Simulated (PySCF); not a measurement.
# C3H6BNO2: core binding energies at several levels of theory, part 3 of 4

PySCF 2.14.0. Atoms count from 0.

## 8. Core holes by ΔSCF: SCAN, X2C

What the job is given:

```
{"job": {"kind": "xps", "basis": "pcX-1"}, "charge": 0, "multiplicity": 1}
N     -3.421678     0.854300     0.658312
C     -2.452176     0.286786     0.379030
C     -1.215451    -0.399035     0.022326
C     -0.025365     0.549026    -0.137918
B      1.327607    -0.188129    -0.497168
O      1.321844    -1.540758    -0.617184
O      2.505540     0.470550    -0.692980
H     -1.003190    -1.159495     0.790256
H     -1.388449    -0.960253    -0.909585
H     -0.247504     1.298606    -0.918014
H      0.115731     1.133288     0.788748
H      2.195505    -1.884075    -0.837226
H      2.440562     1.424095    -0.592961
```

Method: delta-SCF UKS SCAN, pcX-1 on the ionised atom, pcseg-1 elsewhere, spin-free X2C.

Log:

```text
ground state, core basis on atom 0 (N), 138 functions
  cycle   1  E = -347.87226328  |g| = 9.18e-01
  cycle   2  E = -347.51655612  |g| = 1.61e+00
  cycle   3  E = -348.00272626  |g| = 4.09e-01
  cycle   4  E = -348.03935792  |g| = 9.48e-02
  cycle   5  E = -348.04105526  |g| = 3.21e-02
  cycle   6  E = -348.04127864  |g| = 8.14e-03
  cycle   7  E = -348.04129040  |g| = 3.39e-03
  cycle   8  E = -348.04129290  |g| = 1.81e-03
  cycle   9  E = -348.04129461  |g| = 4.05e-04
  E(ground) = -348.05708143 Eh
hole in N 1s of atom 0
  cycle   1  E = -332.47046301  |g| = 1.84e+00
  cycle   2  E = -327.29494407  |g| = 3.07e+00
  cycle   3  E = -332.34883014  |g| = 1.29e+00
  cycle   4  E = -332.94972991  |g| = 7.16e-01
  cycle   5  E = -333.09795708  |g| = 3.87e-01
  cycle   6  E = -333.15643929  |g| = 7.64e-02
  cycle   7  E = -333.16007391  |g| = 2.85e-02
  cycle   8  E = -333.16044467  |g| = 1.48e-02
  cycle   9  E = -333.16060857  |g| = 6.67e-03
  cycle  10  E = -333.16067178  |g| = 4.20e-03
  cycle  11  E = -333.16069853  |g| = 1.72e-03
  cycle  12  E = -333.16070271  |g| = 8.37e-04
  cycle  13  E = -333.16070264  |g| = 3.98e-04
  E(ion) = -333.17653166 Eh   <S^2> = 0.8071   hole on atom = 1.000   binding energy = 404.920 eV
ground state, core basis on atom 1 (C), 138 functions
  cycle   1  E = -348.03687122  |g| = 7.58e-02
  cycle   2  E = -348.02705777  |g| = 2.21e-01
  cycle   3  E = -348.03805085  |g| = 1.04e-02
  cycle   4  E = -348.03807236  |g| = 4.81e-03
  cycle   5  E = -348.03807917  |g| = 1.15e-03
  cycle   6  E = -348.03807735  |g| = 4.40e-04
  E(ground) = -348.05738025 Eh
hole in C 1s of atom 1
  cycle   1  E = -336.76798496  |g| = 1.50e+00
  cycle   2  E = -329.62585745  |g| = 3.08e+00
  cycle   3  E = -332.37565661  |g| = 2.05e+00
  cycle   4  E = -336.80078111  |g| = 1.07e+00
  cycle   5  E = -337.27872859  |g| = 2.37e-01
  cycle   6  E = -337.28522267  |g| = 1.72e-01
  cycle   7  E = -337.30071053  |g| = 5.79e-02
  cycle   8  E = -337.30243804  |g| = 2.84e-02
  cycle   9  E = -337.30285750  |g| = 1.02e-02
  cycle  10  E = -337.30293998  |g| = 4.93e-03
  cycle  11  E = -337.30296965  |g| = 2.96e-03
  cycle  12  E = -337.30298818  |g| = 2.18e-03
  cycle  13  E = -337.30299437  |g| = 1.17e-03
  cycle  14  E = -337.30299604  |g| = 3.05e-04
  E(ion) = -337.32048630 Eh   <S^2> = 0.8155   hole on atom = 1.000   binding energy = 292.166 eV
ground state, core basis on atom 2 (C), 138 functions
  cycle   1  E = -348.03923993  |g| = 5.17e-02
  cycle   2  E = -348.03702575  |g| = 1.11e-01
  cycle   3  E = -348.03962294  |g| = 2.82e-02
  cycle   4  E = -348.03980473  |g| = 3.80e-03
  cycle   5  E = -348.03980874  |g| = 1.22e-03
  cycle   6  E = -348.03981017  |g| = 4.36e-04
  E(ground) = -348.05705841 Eh
hole in C 1s of atom 2
  cycle   1  E = -336.74822837  |g| = 1.51e+00
  cycle   2  E = -335.60362781  |g| = 2.11e+00
  cycle   3  E = -336.90419879  |g| = 9.29e-01
  cycle   4  E = -337.16509625  |g| = 5.50e-01
  cycle   5  E = -337.29907531  |g| = 9.55e-02
  cycle   6  E = -337.30207536  |g| = 4.77e-02
  cycle   7  E = -337.30288961  |g| = 1.40e-02
  cycle   8  E = -337.30297626  |g| = 4.48e-03
  cycle   9  E = -337.30299203  |g| = 2.85e-03
  cycle  10  E = -337.30299884  |g| = 1.63e-03
  cycle  11  E = -337.30300481  |g| = 7.16e-04
  cycle  12  E = -337.30300518  |g| = 3.55e-04
  E(ion) = -337.31932286 Eh   <S^2> = 0.7688   hole on atom = 1.000   binding energy = 292.189 eV
ground state, core basis on atom 3 (C), 138 functions
  cycle   1  E = -348.03882294  |g| = 4.24e-02
  cycle   2  E = -348.03855042  |g| = 5.25e-02
  cycle   3  E = -348.03917418  |g| = 1.30e-02
  cycle   4  E = -348.03919404  |g| = 8.90e-03
  cycle   5  E = -348.03921094  |g| = 1.61e-03
  cycle   6  E = -348.03921363  |g| = 3.43e-04
  E(ground) = -348.05676813 Eh
hole in C 1s of atom 3
  cycle   1  E = -336.78761354  |g| = 1.51e+00
  cycle   2  E = -336.04605895  |g| = 1.85e+00
  cycle   3  E = -337.21109294  |g| = 5.58e-01
  cycle   4  E = -337.18139612  |g| = 5.95e-01
  cycle   5  E = -337.34208963  |g| = 1.18e-01
  cycle   6  E = -337.34730874  |g| = 5.12e-02
  cycle   7  E = -337.34825518  |g| = 9.17e-03
  cycle   8  E = -337.34829155  |g| = 4.62e-03
  cycle   9  E = -337.34830034  |g| = 2.91e-03
  cycle  10  E = -337.34830375  |g| = 8.01e-04
  cycle  11  E = -337.34830439  |g| = 3.22e-04
  E(ion) = -337.36386867 Eh   <S^2> = 0.7673   hole on atom = 1.000   binding energy = 290.969 eV
ground state, core basis on atom 4 (B), 138 functions
  cycle   1  E = -348.03832891  |g| = 3.42e-02
  cycle   2  E = -348.03811834  |g| = 4.05e-02
  cycle   3  E = -348.03849334  |g| = 1.32e-02
  cycle   4  E = -348.03850994  |g| = 1.03e-02
  cycle   5  E = -348.03853319  |g| = 1.67e-03
  cycle   6  E = -348.03853379  |g| = 2.75e-04
  E(ground) = -348.05651882 Eh
hole in B 1s of atom 4
  cycle   1  E = -340.38663094  |g| = 1.17e+00
  cycle   2  E = -338.04635868  |g| = 1.98e+00
  cycle   3  E = -340.48355849  |g| = 6.97e-01
  cycle   4  E = -340.67095148  |g| = 4.57e-01
  cycle   5  E = -340.72075578  |g| = 3.13e-01
  cycle   6  E = -340.76545788  |g| = 8.05e-02
  cycle   7  E = -340.76787589  |g| = 2.82e-02
  cycle   8  E = -340.76814622  |g| = 1.07e-02
  cycle   9  E = -340.76818186  |g| = 7.16e-03
  cycle  10  E = -340.76820064  |g| = 2.72e-03
  cycle  11  E = -340.76820381  |g| = 1.09e-03
  cycle  12  E = -340.76820487  |g| = 3.09e-04
  E(ion) = -340.78614953 Eh   <S^2> = 0.7689   hole on atom = 1.000   binding energy = 197.837 eV
ground state, core basis on atom 5 (O), 138 functions
  cycle   1  E = -348.04064938  |g| = 2.76e-02
  cycle   2  E = -348.04059037  |g| = 2.55e-02
  cycle   3  E = -348.04068119  |g| = 1.19e-02
  cycle   4  E = -348.04069756  |g| = 6.01e-03
  cycle   5  E = -348.04070496  |g| = 2.03e-03
  cycle   6  E = -348.04070695  |g| = 2.84e-04
  E(ground) = -348.05512579 Eh
hole in O 1s of atom 5
  cycle   1  E = -327.42053735  |g| = 2.21e+00
  cycle   2  E = -324.94061705  |g| = 2.51e+00
  cycle   3  E = -327.67196045  |g| = 9.90e-01
  cycle   4  E = -328.01325450  |g| = 6.48e-01
  cycle   5  E = -328.10460184  |g| = 4.65e-01
  cycle   6  E = -328.20507302  |g| = 8.26e-02
  cycle   7  E = -328.20801815  |g| = 3.55e-02
  cycle   8  E = -328.20850999  |g| = 1.29e-02
  cycle   9  E = -328.20856993  |g| = 3.97e-03
  cycle  10  E = -328.20857579  |g| = 1.09e-03
  cycle  11  E = -328.20857668  |g| = 3.78e-04
  E(ion) = -328.22448396 Eh   <S^2> = 0.7605   hole on atom = 1.000   binding energy = 539.619 eV
```

Wall time 31 s (1 thread of Arm Neoverse V2, shared host); peak memory 0.51 GiB.

The holes in one table. −ε is the ground-state orbital energy:

```csv
hole,stands for,environment,ΔSCF (eV),−ε (eV),⟨S²⟩
N1s on N0,N0,nitrile nitrogen,404.92,385.5,0.807
C1s on C1,C1,nitrile carbon,292.17,274.3,0.816
C1s on C2,C2,sp3 CH2 α to a nitrile,292.19,274.9,0.769
C1s on C3,C3,sp3 CH2 bonded to B,290.97,273.8,0.767
B1s on B4,B4,"boron bonded to C, 2 O",197.84,181.3,0.769
O1s on O5,"O5, O6","oxygen bonded to B, H",539.62,517.1,0.761
```

Each hole run stands for the others of its class of like atoms.

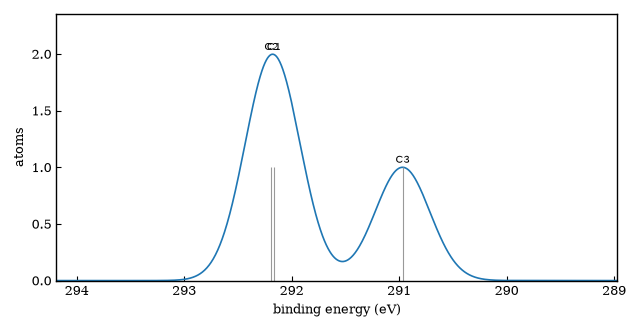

The C1s photoelectron lines, weighted by the number of atoms. Lines are broadened to a width of 0.60 eV (Gaussian).

## 9. X-ray photoelectron lines: SCAN, X2C

Settings changed since step 8:

```diff
@@ -1,2 +1,2 @@
-{"job": {"kind": "xps", "basis": "pcX-1"}, "charge": 0, "multiplicity": 1}
+{"job": {"kind": "xps", "basis": "def2-TZVP"}, "charge": 0, "multiplicity": 1}
 N     -3.421678     0.854300     0.658312
```

With the program's defaults for keys left out, this is: delta-SCF UKS SCAN, def2-TZVP on the ionised atom, pcseg-1 elsewhere, spin-free X2C.

Log:

```text
ground state, core basis on atom 0 (N), 145 functions
  cycle   1  E = -347.89872151  |g| = 9.27e-01
  cycle   2  E = -347.52786513  |g| = 1.64e+00
  cycle   3  E = -348.02941880  |g| = 4.23e-01
  cycle   4  E = -348.06926018  |g| = 9.32e-02
  cycle   5  E = -348.07087013  |g| = 3.18e-02
  cycle   6  E = -348.07109401  |g| = 7.85e-03
  cycle   7  E = -348.07110601  |g| = 3.02e-03
  cycle   8  E = -348.07110718  |g| = 1.70e-03
  cycle   9  E = -348.07110871  |g| = 4.19e-04
  E(ground) = -348.08741738 Eh
hole in N 1s of atom 0
  cycle   1  E = -332.49611132  |g| = 1.78e+00
  cycle   2  E = -327.25964068  |g| = 2.93e+00
  cycle   3  E = -332.34025084  |g| = 1.30e+00
  cycle   4  E = -332.94367896  |g| = 7.28e-01
  cycle   5  E = -333.10954247  |g| = 3.81e-01
  cycle   6  E = -333.16722066  |g| = 8.27e-02
  cycle   7  E = -333.17129573  |g| = 3.33e-02
  cycle   8  E = -333.17178000  |g| = 1.51e-02
  cycle   9  E = -333.17196956  |g| = 6.68e-03
  cycle  10  E = -333.17204365  |g| = 4.80e-03
  cycle  11  E = -333.17207346  |g| = 2.65e-03
  cycle  12  E = -333.17207915  |g| = 1.79e-03
  cycle  13  E = -333.17207978  |g| = 3.01e-04
  E(ion) = -333.18798533 Eh   <S^2> = 0.8063   hole on atom = 1.000   binding energy = 405.434 eV
ground state, core basis on atom 1 (C), 145 functions
  cycle   1  E = -348.06161745  |g| = 2.45e-02
  cycle   2  E = -348.06084458  |g| = 6.34e-02
  cycle   3  E = -348.06173263  |g| = 8.47e-03
  cycle   4  E = -348.06174938  |g| = 1.85e-03
  cycle   5  E = -348.06175105  |g| = 6.21e-04
  cycle   6  E = -348.06174861  |g| = 3.51e-04
  E(ground) = -348.08173705 Eh
hole in C 1s of atom 1
  cycle   1  E = -336.79073016  |g| = 1.46e+00
  cycle   2  E = -329.69422537  |g| = 2.96e+00
  cycle   3  E = -332.39608353  |g| = 2.05e+00
  cycle   4  E = -336.81783720  |g| = 1.06e+00
  cycle   5  E = -337.29344216  |g| = 2.10e-01
  cycle   6  E = -337.30111974  |g| = 1.47e-01
  cycle   7  E = -337.31233843  |g| = 4.26e-02
  cycle   8  E = -337.31335205  |g| = 2.13e-02
  cycle   9  E = -337.31360713  |g| = 1.02e-02
  cycle  10  E = -337.31368445  |g| = 5.08e-03
  cycle  11  E = -337.31371782  |g| = 2.86e-03
  cycle  12  E = -337.31373232  |g| = 2.25e-03
  cycle  13  E = -337.31373971  |g| = 9.07e-04
  cycle  14  E = -337.31374117  |g| = 2.60e-04
  E(ion) = -337.33142171 Eh   <S^2> = 0.8097   hole on atom = 1.000   binding energy = 292.531 eV
ground state, core basis on atom 2 (C), 145 functions
  cycle   1  E = -348.05830695  |g| = 3.20e-02
  cycle   2  E = -348.05703788  |g| = 8.06e-02
  cycle   3  E = -348.05849348  |g| = 1.14e-02
  cycle   4  E = -348.05852228  |g| = 2.75e-03
  cycle   5  E = -348.05852351  |g| = 5.17e-04
  cycle   6  E = -348.05852366  |g| = 3.05e-04
  E(ground) = -348.07631036 Eh
hole in C 1s of atom 2
  cycle   1  E = -336.76656347  |g| = 1.47e+00
  cycle   2  E = -335.61796618  |g| = 2.02e+00
  cycle   3  E = -336.87441180  |g| = 9.64e-01
  cycle   4  E = -337.18556554  |g| = 5.21e-01
  cycle   5  E = -337.30475101  |g| = 9.45e-02
  cycle   6  E = -337.30778787  |g| = 4.74e-02
  cycle   7  E = -337.30859220  |g| = 1.46e-02
  cycle   8  E = -337.30868882  |g| = 4.66e-03
  cycle   9  E = -337.30870705  |g| = 3.07e-03
  cycle  10  E = -337.30871485  |g| = 1.76e-03
  cycle  11  E = -337.30872096  |g| = 7.79e-04
  cycle  12  E = -337.30872243  |g| = 4.00e-04
  E(ion) = -337.32511096 Eh   <S^2> = 0.7683   hole on atom = 1.000   binding energy = 292.555 eV
ground state, core basis on atom 3 (C), 145 functions
  cycle   1  E = -348.05744531  |g| = 2.00e-02
  cycle   2  E = -348.05741180  |g| = 2.22e-02
  cycle   3  E = -348.05753102  |g| = 2.59e-03
  cycle   4  E = -348.05753018  |g| = 3.07e-03
  cycle   5  E = -348.05753175  |g| = 7.89e-04
  cycle   6  E = -348.05753207  |g| = 2.03e-04
  E(ground) = -348.07558250 Eh
hole in C 1s of atom 3
  cycle   1  E = -336.80437968  |g| = 1.47e+00
  cycle   2  E = -336.07870787  |g| = 1.73e+00
  cycle   3  E = -337.18851617  |g| = 6.01e-01
  cycle   4  E = -337.19467831  |g| = 5.80e-01
  cycle   5  E = -337.34593264  |g| = 1.20e-01
  cycle   6  E = -337.35149156  |g| = 4.79e-02
  cycle   7  E = -337.35232473  |g| = 9.74e-03
  cycle   8  E = -337.35236568  |g| = 4.62e-03
  cycle   9  E = -337.35237395  |g| = 3.02e-03
  cycle  10  E = -337.35237741  |g| = 8.48e-04
  cycle  11  E = -337.35237842  |g| = 3.58e-04
  E(ion) = -337.36802481 Eh   <S^2> = 0.7663   hole on atom = 1.000   binding energy = 291.367 eV
ground state, core basis on atom 4 (B), 145 functions
  cycle   1  E = -348.05901780  |g| = 3.94e-02
  cycle   2  E = -348.05879156  |g| = 4.98e-02
  cycle   3  E = -348.05929977  |g| = 9.14e-03
  cycle   4  E = -348.05931467  |g| = 3.67e-03
  cycle   5  E = -348.05931581  |g| = 2.61e-03
  cycle   6  E = -348.05931709  |g| = 3.76e-04
  E(ground) = -348.07716174 Eh
hole in B 1s of atom 4
  cycle   1  E = -340.40742656  |g| = 1.15e+00
  cycle   2  E = -338.09485303  |g| = 1.87e+00
  cycle   3  E = -340.45881371  |g| = 7.37e-01
  cycle   4  E = -340.68601119  |g| = 4.44e-01
  cycle   5  E = -340.72830649  |g| = 3.25e-01
  cycle   6  E = -340.77701637  |g| = 8.14e-02
  cycle   7  E = -340.77967808  |g| = 2.97e-02
  cycle   8  E = -340.77997181  |g| = 1.18e-02
  cycle   9  E = -340.78002043  |g| = 6.80e-03
  cycle  10  E = -340.78003851  |g| = 2.54e-03
  cycle  11  E = -340.78004117  |g| = 1.11e-03
  cycle  12  E = -340.78004199  |g| = 3.23e-04
  E(ion) = -340.79830490 Eh   <S^2> = 0.7654   hole on atom = 1.000   binding energy = 198.068 eV
ground state, core basis on atom 5 (O), 145 functions
  cycle   1  E = -348.08398353  |g| = 5.01e-02
  cycle   2  E = -348.08292611  |g| = 9.10e-02
  cycle   3  E = -348.08435515  |g| = 7.50e-03
  cycle   4  E = -348.08435564  |g| = 7.20e-03
  cycle   5  E = -348.08436652  |g| = 1.51e-03
  cycle   6  E = -348.08436839  |g| = 4.99e-04
  E(ground) = -348.09908645 Eh
hole in O 1s of atom 5
  cycle   1  E = -327.45855272  |g| = 2.13e+00
  cycle   2  E = -325.01003375  |g| = 2.31e+00
  cycle   3  E = -327.61285467  |g| = 1.06e+00
  cycle   4  E = -328.05414059  |g| = 6.24e-01
  cycle   5  E = -328.11756332  |g| = 4.91e-01
  cycle   6  E = -328.22916996  |g| = 8.93e-02
  cycle   7  E = -328.23283467  |g| = 3.40e-02
  cycle   8  E = -328.23326835  |g| = 1.58e-02
  cycle   9  E = -328.23335888  |g| = 4.60e-03
  cycle  10  E = -328.23336717  |g| = 1.22e-03
  cycle  11  E = -328.23336848  |g| = 4.07e-04
  E(ion) = -328.24927212 Eh   <S^2> = 0.7603   hole on atom = 1.000   binding energy = 540.141 eV
```

Wall time 34 s (1 thread of Arm Neoverse V2, shared host); peak memory 0.51 GiB.

The holes in one table. −ε is the ground-state orbital energy:

| hole | stands for | environment | ΔSCF (eV) | −ε (eV) | ⟨S²⟩ |
| --- | --- | --- | --- | --- | --- |
| N1s on N0 | N0 | nitrile nitrogen | 405.43 | 385.6 | 0.806 |
| C1s on C1 | C1 | nitrile carbon | 292.53 | 274.3 | 0.810 |
| C1s on C2 | C2 | sp3 CH2 α to a nitrile | 292.56 | 274.9 | 0.768 |
| C1s on C3 | C3 | sp3 CH2 bonded to B | 291.37 | 273.8 | 0.766 |
| B1s on B4 | B4 | boron bonded to C, 2 O | 198.07 | 181.3 | 0.765 |
| O1s on O5 | O5, O6 | oxygen bonded to B, H | 540.14 | 517.2 | 0.760 |

Each hole run stands for the others of its class of like atoms.

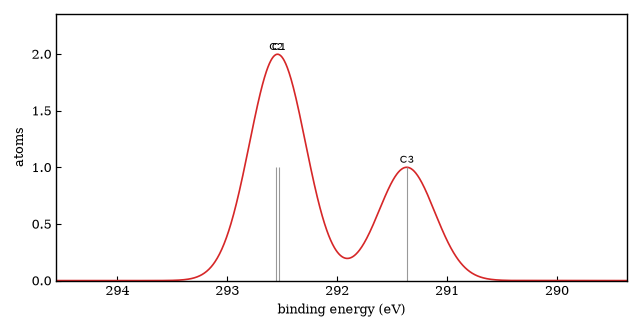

The C1s photoelectron lines, weighted by the number of atoms. Lines are broadened to a width of 0.60 eV (Gaussian).

(Part 3 of 4 ends here.)
